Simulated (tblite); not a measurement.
## Run report: C4H5F3OS, geometry relaxation

- system: C4H5F3OS, SMILES CCC(=S)OC(F)(F)F
- method: GFN2-xTB geometry optimisation, gas phase (tblite 0.8.0)

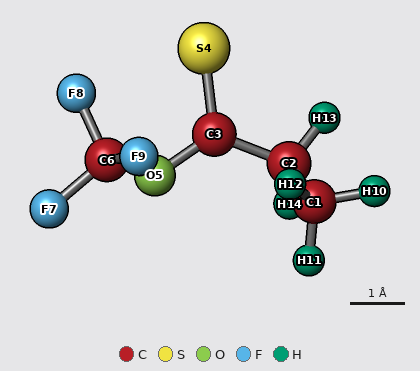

**Figure 1.** The input geometry (ball-and-stick view, seen at a tilt; atoms are numbered from 1 in the order of the input). Bond lengths as drawn: C–C 1.48 to 1.49 Å, C–F 1.38 to 1.41 Å, C–H 1.10 to 1.14 Å, C–O 1.36 to 1.40 Å and C–S 1.62 Å.

The input
```
{"job": {"kind": "relax", "xc": "GFN2-xTB", "basis": "xTB"}, "charge": 0, "multiplicity": 1}
C     -1.630200     0.878600     0.559200
C     -1.325700    -0.562000     0.394100
C      0.125700    -0.905800     0.375600
S      0.674500    -1.905900     1.524100
O      1.007400    -0.435700    -0.540600
C      2.182300     0.210300    -0.132300
F      2.947400     0.607200    -1.242300
F      2.951600    -0.741500     0.530700
F      1.964700     1.277200     0.714000
H     -2.602300     0.932000     1.143500
H     -1.865700     1.287700    -0.450600
H     -0.883800     1.471100     1.108400
H     -1.807600    -1.240100     1.154300
H     -1.738700    -0.873500    -0.600000
```

The first line tells a small driver script what to run in tblite; the rest is the geometry in Å.

Launched with:
```bash
OMP_NUM_THREADS=1 python <driver script> task.json out
```

What the program printed
```
step      E/eV     max force
  0    -886.86270    3.172
  1    -887.36864    1.686
  2    -887.52586    1.127
  3    -887.57077    0.857
  4    -887.61144    0.379
  5    -887.62223    0.354
  6    -887.64800    0.320
  7    -887.66007    0.296
  8    -887.67005    0.276
  9    -887.67652    0.229
 10    -887.68435    0.237
 11    -887.69243    0.268
 12    -887.70114    0.266
 13    -887.70978    0.267
 14    -887.71842    0.256
 15    -887.72628    0.227
 16    -887.73254    0.186
 17    -887.73703    0.146
 18    -887.74029    0.131
 19    -887.74288    0.132
 20    -887.74532    0.129
 21    -887.74803    0.153
 22    -887.75102    0.178
 23    -887.75392    0.154
 24    -887.75648    0.119
 25    -887.75908    0.137
 26    -887.76268    0.183
 27    -887.76874    0.255
 28    -887.77810    0.315
 29    -887.79002    0.346
 30    -887.80571    0.368
 31    -887.82102    0.292
 32    -887.82712    0.488
 33    -887.83561    0.238
 34    -887.84257    0.147
 35    -887.84707    0.172
 36    -887.84899    0.151
 37    -887.85254    0.130
 38    -887.85609    0.146
 39    -887.85914    0.128
 40    -887.86147    0.223
 41    -887.86412    0.168
 42    -887.86999    0.155
 43    -887.87416    0.137
 44    -887.87756    0.151
 45    -887.88111    0.137
 46    -887.88426    0.198
 47    -887.88720    0.143
 48    -887.88953    0.136
 49    -887.89111    0.095
 50    -887.89233    0.115
 51    -887.89358    0.127
 52    -887.89539    0.112
 53    -887.89672    0.084
 54    -887.89804    0.099
 55    -887.89943    0.119
 56    -887.90114    0.112
 57    -887.90284    0.107
 58    -887.90431    0.100
 59    -887.90564    0.099
 60    -887.90697    0.107
 61    -887.90814    0.095
 62    -887.90889    0.089
 63    -887.90958    0.085
 64    -887.91008    0.066
 65    -887.91080    0.062
 66    -887.91125    0.052
 67    -887.91171    0.051
 68    -887.91199    0.052
 69    -887.91223    0.044
 70    -887.91245    0.038
 71    -887.91268    0.043
 72    -887.91288    0.041
 73    -887.91305    0.041
 74    -887.91321    0.040
 75    -887.91339    0.034
 76    -887.91363    0.037
 77    -887.91392    0.046
 78    -887.91425    0.062
 79    -887.91462    0.062
 80    -887.91514    0.055
 81    -887.91583    0.061
 82    -887.91652    0.055
 83    -887.91697    0.039
 84    -887.91721    0.031
 85    -887.91734    0.026
 86    -887.91744    0.023
 87    -887.91751    0.016
 88    -887.91754    0.013
 89    -887.91756    0.010
 90    -887.91757    0.009
```

Trajectory as extended XYZ (Å, eV, eV/Å), 8 of the 91 frames kept, from step=0 to step=90
```
14
Properties=species:S:1:pos:R:3:forces:R:3 step=0 energy=-886.86270
C    -1.6302    0.8786    0.5592   -1.9340   1.5110   0.2700
C    -1.3257   -0.5620    0.3941   -0.0540  -2.0900  -1.1670
C     0.1257   -0.9058    0.3756    0.0280  -0.7830   1.6460
S     0.6745   -1.9059    1.5241    0.0180  -0.4010   0.4330
O     1.0074   -0.4357   -0.5406    1.5390   2.6380  -0.8550
C     2.1823    0.2103   -0.1323    0.1780  -1.5710  -0.2650
F     2.9474    0.6072   -1.2423   -1.8640  -0.5700   2.3250
F     2.9516   -0.7415    0.5307   -0.4570   2.0040  -0.8050
F     1.9647    1.2772    0.7140    0.4680  -1.6940  -1.5280
H    -2.6023    0.9320    1.1435    1.0810   0.2270  -0.5830
H    -1.8657    1.2877   -0.4506    0.5040   0.2610   0.9220
H    -0.8838    1.4711    1.1084   -0.2540  -0.3150  -0.4220
H    -1.8076   -1.2401    1.1543    0.5880   0.7800  -0.5560
H    -1.7387   -0.8735   -0.6000    0.1610   0.0040   0.5840
14
Properties=species:S:1:pos:R:3:forces:R:3 step=13 energy=-887.70978
C    -1.6352    0.8778    0.5232   -0.0820  -0.0300   0.0510
C    -1.3188   -0.6202    0.3467   -0.0790  -0.0040  -0.0650
C     0.1293   -0.9243    0.4993   -0.0900  -0.1110   0.0800
S     0.7089   -1.9444    1.6016    0.0550   0.0080   0.1090
O     0.9171   -0.2849   -0.4471    0.0910   0.1010   0.2300
C     2.1256    0.1750   -0.1221    0.1230   0.0610  -0.0670
F     2.7085    0.5991   -1.2351    0.0750   0.0660  -0.1170
F     2.9655   -0.6803    0.4538   -0.0680  -0.0520  -0.1180
F     2.0625    1.2324    0.7072   -0.1250  -0.0630   0.0100
H    -2.5647    0.9636    1.0776   -0.0120   0.0820   0.0370
H    -1.7706    1.4072   -0.4187    0.2060  -0.1670   0.0190
H    -0.8502    1.3703    1.0955   -0.0760   0.0010  -0.0440
H    -1.8512   -1.2076    1.0989    0.0650   0.0370  -0.0950
H    -1.6273   -0.9641   -0.6430   -0.0820   0.0710  -0.0300
14
Properties=species:S:1:pos:R:3:forces:R:3 step=26 energy=-887.76268
C    -1.6095    0.8516    0.5230   -0.0280  -0.0380  -0.0140
C    -1.3466   -0.6555    0.3477    0.0920  -0.0530  -0.0120
C     0.1039   -0.9254    0.5643    0.0580   0.0620   0.0400
S     0.7210   -1.8490    1.7286   -0.0270   0.0210   0.0240
O     0.8689   -0.2245   -0.3542   -0.0790  -0.0690  -0.1420
C     2.1137    0.1930   -0.1308   -0.0790  -0.0100   0.0230
F     2.5694    0.6888   -1.2788    0.1120  -0.0040   0.0980
F     2.9784   -0.7204    0.2925    0.0410  -0.0740  -0.1620
F     2.1511    1.1810    0.7736    0.0000   0.0880   0.0420
H    -2.5839    1.0207    0.9657   -0.0800  -0.0350   0.0110
H    -1.5763    1.3485   -0.4413    0.0460   0.0590   0.0030
H    -0.8601    1.3077    1.1659   -0.0540  -0.0200   0.0580
H    -1.9039   -1.2764    1.0494   -0.0270   0.1520   0.0350
H    -1.6269   -0.9406   -0.6676    0.0250  -0.0780  -0.0050
14
Properties=species:S:1:pos:R:3:forces:R:3 step=39 energy=-887.85914
C    -1.6348    0.8276    0.5132   -0.0870   0.0440   0.0540
C    -1.3418   -0.6722    0.3642   -0.0050   0.0680   0.0210
C     0.1191   -0.8293    0.6052   -0.0070  -0.0520   0.0490
S     0.7809   -1.4567    1.9322   -0.0100  -0.0840  -0.0340
O     0.8502   -0.2391   -0.4129    0.0040  -0.0260   0.0390
C     2.1126    0.1397   -0.1954    0.0410  -0.0190   0.0170
F     2.4912    0.9090   -1.2111    0.0040   0.0040  -0.0210
F     2.9821   -0.8658   -0.1238    0.0060  -0.0560  -0.0180
F     2.2588    0.8594    0.9190    0.0450   0.0840  -0.0380
H    -2.7019    1.0030    0.5922   -0.0880  -0.0380  -0.0850
H    -1.2434    1.3754   -0.3395   -0.0050   0.0230   0.0350
H    -1.1691    1.2038    1.4228   -0.0150   0.0310  -0.0280
H    -1.8949   -1.2432    1.1107    0.0840  -0.0130  -0.0530
H    -1.6096   -1.0121   -0.6390    0.0320   0.0330   0.0630
14
Properties=species:S:1:pos:R:3:forces:R:3 step=51 energy=-887.89358
C    -1.7067    0.8494    0.5216   -0.0120   0.0280  -0.0010
C    -1.3128   -0.6274    0.4094   -0.0050  -0.0570  -0.0240
C     0.1457   -0.8012    0.6547    0.0000   0.0250  -0.0330
S     0.8104   -1.5242    1.9301   -0.0040   0.0350  -0.0470
O     0.8703   -0.2255   -0.3775    0.0310   0.0600   0.0490
C     2.1521    0.1150   -0.2192    0.0220  -0.0280   0.0150
F     2.4943    0.8927   -1.2453    0.0110  -0.0480   0.0900
F     2.9977   -0.9163   -0.2137   -0.0550   0.0390   0.0110
F     2.3724    0.8106    0.9000    0.0660   0.0110  -0.1080
H    -2.7825    0.9463    0.4087   -0.0080  -0.0050  -0.0140
H    -1.2203    1.4337   -0.2562    0.0010  -0.0160   0.0360
H    -1.4242    1.2495    1.4920    0.0080  -0.0130   0.0130
H    -1.8575   -1.2291    1.1339   -0.0320   0.0000   0.0290
H    -1.5396   -0.9740   -0.6006   -0.0240  -0.0310  -0.0160
14
Properties=species:S:1:pos:R:3:forces:R:3 step=64 energy=-887.91008
C    -1.7566    0.8405    0.5229   -0.0170  -0.0010   0.0190
C    -1.3131   -0.6240    0.4192   -0.0110   0.0170  -0.0060
C     0.1539   -0.7497    0.6596   -0.0070   0.0210   0.0320
S     0.8303   -1.5144    1.9042    0.0190   0.0140  -0.0070
O     0.8706   -0.0925   -0.3253   -0.0140   0.0090  -0.0040
C     2.1870    0.1193   -0.2237   -0.0140  -0.0070  -0.0040
F     2.5589    0.8473   -1.2732   -0.0100   0.0180  -0.0020
F     2.9251   -0.9884   -0.2432   -0.0220  -0.0480   0.0190
F     2.5320    0.8031    0.8685   -0.0050  -0.0070   0.0020
H    -2.8170    0.9222    0.2967    0.0350  -0.0290   0.0020
H    -1.2011    1.4609   -0.1767   -0.0250  -0.0380   0.0180
H    -1.5897    1.2102    1.5322    0.0130   0.0080  -0.0250
H    -1.8380   -1.2323    1.1555    0.0310   0.0070   0.0060
H    -1.5429   -1.0028   -0.5788    0.0290   0.0350  -0.0480
14
Properties=species:S:1:pos:R:3:forces:R:3 step=77 energy=-887.91392
C    -1.7763    0.8358    0.5303   -0.0050  -0.0190  -0.0140
C    -1.3039   -0.6180    0.4184   -0.0020  -0.0120  -0.0010
C     0.1608   -0.7203    0.6744   -0.0040   0.0330  -0.0080
S     0.8529   -1.4801    1.9128   -0.0300   0.0020   0.0110
O     0.8651   -0.0403   -0.3042    0.0030  -0.0140  -0.0130
C     2.1898    0.1137   -0.2261    0.0270  -0.0150   0.0120
F     2.5789    0.8266   -1.2792   -0.0050  -0.0040  -0.0020
F     2.8708   -1.0313   -0.2564    0.0090   0.0010  -0.0200
F     2.5838    0.7772    0.8614    0.0170   0.0110   0.0100
H    -2.8313    0.8904    0.2816   -0.0360   0.0140   0.0250
H    -1.2235    1.4663   -0.1603    0.0010   0.0080  -0.0020
H    -1.6324    1.2092    1.5414    0.0020  -0.0230  -0.0150
H    -1.8272   -1.2481    1.1357    0.0040  -0.0020   0.0260
H    -1.5082   -0.9815   -0.5918    0.0180   0.0190  -0.0100
14
Properties=species:S:1:pos:R:3:forces:R:3 step=90 energy=-887.91757
C    -1.8111    0.8293    0.5374    0.0000  -0.0040   0.0000
C    -1.2964   -0.6074    0.3990    0.0000  -0.0020   0.0000
C     0.1653   -0.6800    0.6827   -0.0020  -0.0020   0.0000
S     0.8340   -1.4036    1.9557   -0.0020   0.0020   0.0020
O     0.8849   -0.0193   -0.2963   -0.0010   0.0020  -0.0010
C     2.2154    0.0950   -0.2284   -0.0050   0.0030  -0.0040
F     2.6129    0.8059   -1.2798    0.0030  -0.0030  -0.0030
F     2.8569   -1.0721   -0.2813    0.0040  -0.0010   0.0060
F     2.6463    0.7340    0.8590   -0.0020   0.0000  -0.0030
H    -2.8782    0.8531    0.3365   -0.0030  -0.0010  -0.0020
H    -1.3065    1.4830   -0.1685    0.0030   0.0030   0.0030
H    -1.6383    1.1972    1.5452    0.0030   0.0030   0.0080
H    -1.8128   -1.2632    1.0990    0.0000  -0.0020  -0.0030
H    -1.4731   -0.9524   -0.6223    0.0020   0.0020  -0.0010
```

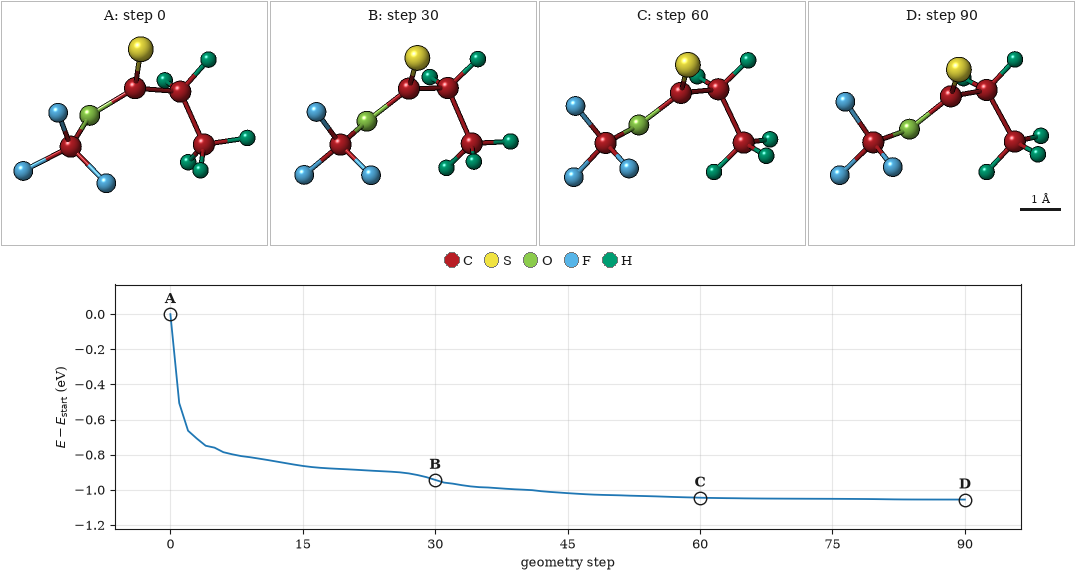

**Figure 2.** Frames of the relaxation (ball-and-stick view, seen at a tilt) above the curves, on which the letters mark them (steps are counted from 0).

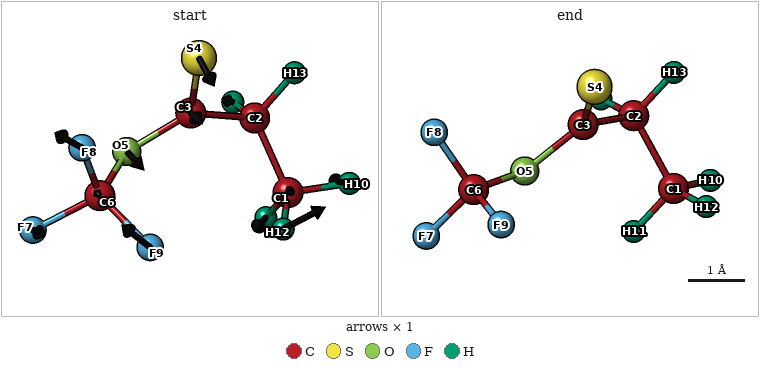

**Figure 3.** Before (left) and after (right) the relaxation, at one scale (ball-and-stick view, seen at a tilt). The black arrows give the displacements, at true length. H12 moves most after the best rigid fit: 0.89 Å. By element the largest moves are H 0.89 Å, F 0.87 Å, S 0.73 Å, O 0.49 Å, C 0.40 Å. Among the contacts that change: C6–F7 1.405 → 1.330 Å, O5–C6 1.402 → 1.337 Å, C6–F8 1.392 → 1.333 Å, C1–C2 1.482 → 1.532 Å. Among the angles that change: C2–C3–O5 124.1° → 110.6°, C2–C3–S4 117.6° → 125.4°, O5–C6–F8 106.7° → 113.7°. Over 90 geometry steps the energy falls by 1.055 eV. Largest force component: 2.6 eV/Å at the start, 0.008 eV/Å at the end. (Atoms are counted from 1 in the order of the input.)

Key numbers

```csv
quantity,value
outcome,converged
total energy,−887.9176 eV
hardware,"1 CPU thread, shared host"
wall time,0.59 s
peak memory,0.18 GiB
```

Hardware: one thread of Arm Neoverse V1. The machine was shared with other jobs.
